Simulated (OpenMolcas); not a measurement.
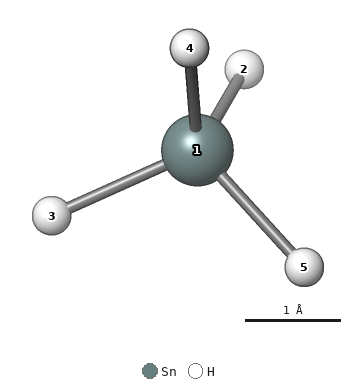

Fig. 1: The input geometry (ball-and-stick view, seen at a tilt; atoms are numbered from 1 in the order of the input). Sticks mark near contacts.

# Run report: SnH4, geometry relaxation (part 1 of 4)

System: SnH4, SMILES [SnH4].
Method: CASSCF/ANO-RCC-VDZP, DKH2 (OpenMolcas 26.06).

The geometry comes from this level: PBE0-D4/def2-TZVP.

## The program's output
```
--- Start Module: gateway ---

                                              &GATEWAY

                       available to each process: 1.9 GB of memory, 1 thread

++    Symmetry information:
      ---------------------

                    Character Table for C1

                             E
                    a        1  x, y, xy, Rz, z, xz, Ry, yz, Rx, I
--

++    Basis set information:
      ----------------------

      Basis set label: SN.ANO-RCC...6S5P3D1F.

      Electronic valence basis set:
      ------------------
      Associated Effective Charge  50.000000 au
      Associated Actual Charge     50.000000 au
      Nuclear Model: Point charge

      Shell  nPrim  nBasis  Cartesian Spherical Contaminant
         s      22       6        X
         p      19       5        X
         d      13       3                 X
         f       5       1                 X

      Basis set label: H.ANO-RCC...2S1P.

      Electronic valence basis set:
      ------------------
      Associated Effective Charge   1.000000 au
      Associated Actual Charge      1.000000 au
      Nuclear Model: Point charge

      Shell  nPrim  nBasis  Cartesian Spherical Contaminant
         s       8       2        X
         p       4       1        X
--

++    Molecular structure info:
      -------------------------

                    ************************************************
                    **** Cartesian Coordinates / bohr, angstrom ****
                    ************************************************

     Center  Label                x              y              z                     x              y              z
        1      SN1              0.000057       0.000019       0.000076              0.000030       0.000010       0.000040
        2      H2               1.556983      -1.612843       2.311022              0.823920      -0.853480       1.222940
        3      H3              -2.954795       0.762353       1.026386             -1.563610       0.403420       0.543140
        4      H4              -0.220739      -1.841746      -2.631425             -0.116810      -0.974610      -1.392490
        5      H5               1.618494       2.692179      -0.706077              0.856470       1.424640      -0.373640

                    ***************************************
                    *    InterNuclear Distances / bohr    *
                    ***************************************

               1 SN1           2 H2            3 H3            4 H4            5 H5
    1 SN1      0.000000
    2 H2       3.219599        0.000000
    3 H3       3.219567        5.258135        0.000000
    4 H4       3.219572        5.257420        5.256993        0.000000
    5 H5       3.219584        5.257365        5.257435        5.257967        0.000000

                    *******************************************
                    *    InterNuclear Distances / angstrom    *
                    *******************************************

               1 SN1           2 H2            3 H3            4 H4            5 H5
    1 SN1      0.000000
    2 H2       1.703738        0.000000
    3 H3       1.703722        2.782485        0.000000
    4 H4       1.703724        2.782107        2.781881        0.000000
    5 H5       1.703730        2.782078        2.782115        2.782396        0.000000
--

            Nuclear Potential Energy             63.26111214 au

--- Stop Module: gateway /rc=_RC_ALL_IS_WELL_ ---

>>> COPY step2.RasOrb step9.RasOrb

>>> EXPORT MOLCAS_MAXITER = 40

--- Start Module: seward ---

                                              &SEWARD

                       available to each process: 1.9 GB of memory, 1 thread

               SEWARD will generate:
                  Multipole Moment integrals up to order  2
                  Kinetic Energy integrals
                  Nuclear Attraction integrals (point charge)
                  One-Electron Hamiltonian integrals
                  Velocity integrals
                  Relativistic Douglas-Kroll-Hess integrals:
                    - Parametrization         : EXP
                    - DKH order of Hamiltonian: 2
                    - DKH order of Properties : 0
                         - multipole moment operators
                         - electric potential operators
                         - contact operators
                  Orbital angular momentum around (  0.0001   0.0000   0.0001 )
                  Velocity quadrupole around (  0.0001   0.0000   0.0001 )
                  Atomic mean-field integrals
                  Two-Electron Repulsion integrals

                   Integrals are discarded if absolute value <: 1.00E-14
                   Integral cutoff threshold is set to       <: 1.00E-16

            Nuclear Potential Energy             63.26111214 au

      Basis set specifications :
      Symmetry species         a
      Basis functions           63

--- Stop Module: seward /rc=_RC_ALL_IS_WELL_ ---
--- Module seward spent 3 seconds ---

--- Start Module: rasscf ---

                                              &RASSCF

                       available to each process: 1.9 GB of memory, 1 thread

      Header of the ONEINT file:
      --------------------------

      OrdInt status: non-squared

      Cartesian coordinates in angstrom:
      -----------------------------------------------------
      No.  Label        X            Y            Z
      -----------------------------------------------------
       1   SN1        0.00003000   0.00001000   0.00004000
       2   H2         0.82392000  -0.85348000   1.22294000
       3   H3        -1.56361000   0.40342000   0.54314000
       4   H4        -0.11681000  -0.97461000  -1.39249000
       5   H5         0.85647000   1.42464000  -0.37364000
      -----------------------------------------------------
      Nuclear repulsion energy =   63.26111214

++    Wave function specifications:
      -----------------------------

      Number of closed shell electrons          52
      Number of electrons in active shells       2
      Max number of holes in RAS1 space          0
      Max nr of electrons in RAS3 space          0
      Number of inactive orbitals               26
      Number of active orbitals                  2
      Number of secondary orbitals              35
      Spin quantum number                      0.0
      State symmetry                             1
--

++    Orbital specifications:
      -----------------------

      Symmetry species                           1
                                                 a
      Frozen orbitals                            0
      Inactive orbitals                         26
      Active orbitals                            2
      RAS1 orbitals                              0
      RAS2 orbitals                              2
      RAS3 orbitals                              0
      Secondary orbitals                        35
      Deleted orbitals                           0
      Number of basis functions                 63
--

++    CI expansion specifications:
      ----------------------------

      Number of CSFs                             3
      Number of spin combinations                3
      Number of determinants                     4
      Number of root(s) required                 1
      Root chosen for geometry opt.              1
      CI root used                               1

      highest root included in the CI            1
      max. size of the explicit Hamiltonian      3
--

++    Optimization specifications:
      ----------------------------

      RASSCF algorithm: Conventional
      Maximum number of macro iterations       200
      Maximum number of SX iterations          100
      Threshold for RASSCF energy            1.000E-08
      Threshold for max MO rotation          1.000E-01
      Threshold for max BLB element          1.000E-04
      Level shift parameter                  5.000E-01
      Make Quasi-Newton update
--

      The MO-coefficients are taken from the file:
      step9.RasOrb
      Title: RASSCF average (pseudo-natural) orbitals

      Total molecular charge    0.00

      ************************************************************************************************************************
      *                                            Wave function control section                                             *
      ************************************************************************************************************************

                                         RASSCF iterations: Energy and convergence statistics
                                         ----------------------------------------------------

          iter iter root      energy       change     param      element    value   shift minimum  type update hh:mm:ss
 Nr of preliminary CI iterations:   1
      Total energies have been shifted. Add                -6000.00 au
        1   1    4    1  -174.75776282    0.00E+00   5.16E-06   27  38 1  1.43E-06   0.00   0.00    SX    NO    0:00:00
        2   1    3    1  -174.75776282   -9.73E-11   2.68E-06   27  38 1  6.69E-07   0.00   0.00    SX    NO    0:00:00
        3   1    2    1  -174.75776282    2.18E-11   1.29E-06   27  38 1  2.50E-07   0.00   0.00    SX    NO    0:00:00
        4   1    2    1  -174.75776282   -9.09E-12   6.74E-07   27  38 1  1.20E-07   0.00   0.00    SX    NO    0:00:00
      Convergence after  4 iterations
        5   1    2    1  -174.75776282   -9.09E-13   6.74E-07   27  29 1 -5.28E-08   0.00   0.00    SX    NO    0:00:00

      ************************************************************************************************************************
                                                      Wave function printout:
                       occupation of active orbitals, and spin coupling of open shells (u,d: Spin up or down)
      ************************************************************************************************************************

      Note: transformation to natural orbitals
      has been made, which may change the order of the CSFs.

      printout of CI-coefficients larger than  0.05 for root  1
      energy=   -6174.757763
      conf/sym  11     Coeff  Weight
             1  20   0.99346 0.98697
             3  02  -0.11416 0.01303

      Natural orbitals and occupation numbers for root  1
      sym 1:   1.973933   0.026067

      ************************************************************************************************************************
      *                                                    Final results                                                     *
      ************************************************************************************************************************

++    Final optimization conditions:
      ------------------------------

      Average CI energy                           -6174.75776282
      RASSCF energy for state  1                  -6174.75776282
      Super-CI energy                                -0.00000000
      RASSCF energy change                           -0.00000000
      Max change in MO coefficients              -1.128E-06
      Max non-diagonal density matrix element     6.736E-07
      Maximum BLB matrix element                 -5.281E-08
      (orbital pair  27,  29 in symmetry   1)
      Norm of electronic gradient            1.757E-07
--

      Final state energy(ies):
      ------------------------

::    RASSCF root number  1 Total energy:  -6174.75776282
      Von Neumann Entropy (Root   1) =  0.10029

      Mulliken population analysis for root number:  1
      -----------------------------------------------

++    Molecular charges:
      ------------------

      Mulliken charges per centre
      ---------------------------

                SN1     H2      H3      H4      H5
      Total   49.0789  1.2389  1.2389  1.2044  1.2389

      N-E      0.9211 -0.2389 -0.2389 -0.2044 -0.2389

      Total electronic charge=   54.000000

      Total            charge=   -0.000000
--

      Expectation values of various properties for root number:  1
      -----------------------------------------------------------

++    Molecular properties:
      ---------------------

      Charge (e):
                      =   -0.0000
      Dipole Moment (debye):
      Origin of the operator (angstrom)=    0.0000    0.0000    0.0000
                   X= -9.8958E-03               Y= -8.3927E-02               Z= -1.1975E-01           Total=  1.4657E-01
      Quadrupole Moment (debye*angstrom):
      Origin of the operator (angstrom)=    0.0000    0.0000    0.0000
                  XX= -3.1069E+01              XY=  9.6724E-03              XZ=  1.3435E-02              YY= -3.0989E+01
                  YZ=  1.1522E-01              ZZ= -3.0904E+01
      In traceless form (debye*angstrom)
                  XX= -1.2213E-01              XY=  1.4509E-02              XZ=  2.0152E-02              YY= -2.4928E-03
                  YZ=  1.7284E-01              ZZ=  1.2462E-01
--

      LoProp population analysis for root number:  1
      -----------------------------------------------

++    LoProp analysis:
      ----------------

++    Static properties:
      ------------------

      LoProp Charges per center

                   SN1      H2       H3       H4       H5
      Nuclear     50.0000   1.0000   1.0000   1.0000   1.0000
      Electronic -49.5225  -1.1219  -1.1219  -1.1118  -1.1219

      Total        0.4775  -0.1219  -0.1219  -0.1118  -0.1219
--

      Natural Bond Order analysis for root number:  1

++    Natural Bond Order analysis
      ---------------------------
      Based on LoProp computed density
      -------------------------------------------------------------------------------------
      Atom A       Atom B       Bond Order
      -------------------------------------------------------------------------------------
      NBO located      1.004 non-bonded electrons on atom SN1
      NBO located      1.004 non-bonded electrons on atom SN1
      NBO located      1.004 non-bonded electrons on atom SN1
      NBO located      0.996 non-bonded electrons on atom SN1
      NBO located      0.996 non-bonded electrons on atom SN1
      NBO located      0.996 non-bonded electrons on atom SN1
      NBO located      0.996 non-bonded electrons on atom SN1
      NBO located      1.000 non-bonded electrons on atom SN1
      NBO located      1.000 non-bonded electrons on atom SN1
      NBO located      1.000 non-bonded electrons on atom SN1
      NBO located      1.000 non-bonded electrons on atom SN1
      NBO located      1.000 non-bonded electrons on atom SN1
      NBO located      1.000 non-bonded electrons on atom SN1
      NBO located      1.000 non-bonded electrons on atom SN1
      NBO located      1.000 non-bonded electrons on atom SN1
      NBO located      1.000 non-bonded electrons on atom SN1
      NBO located      1.000 non-bonded electrons on atom SN1
      NBO located      1.000 non-bonded electrons on atom SN1
      NBO located      1.000 non-bonded electrons on atom SN1
      NBO located      1.000 non-bonded electrons on atom SN1
      NBO located      1.000 non-bonded electrons on atom SN1
      NBO located      1.000 non-bonded electrons on atom SN1
      NBO located      1.000 non-bonded electrons on atom SN1
      The remaining    5.241 electrons are to be considered as diffuse
--

--

      Average orbitals are written to the RASORB file
      Natural orbitals for root   1 are written to the RASORB.1 file
      Spin density orbitals for root   1 are written to the SPDORB.1 file

--- Stop Module: rasscf /rc=_RC_ALL_IS_WELL_ ---

--- Start Module: slapaf ---

                                              &SLAPAF

                       available to each process: 1.9 GB of memory, 1 thread
```

Cost: the OpenMolcas run behind this (5 atoms in its input) took 82 s of wall time on one thread of Intel Xeon 6975P-C (Granite Rapids). Launch command: `pymolcas step9.inp > step9.log`. The host was shared with other jobs.
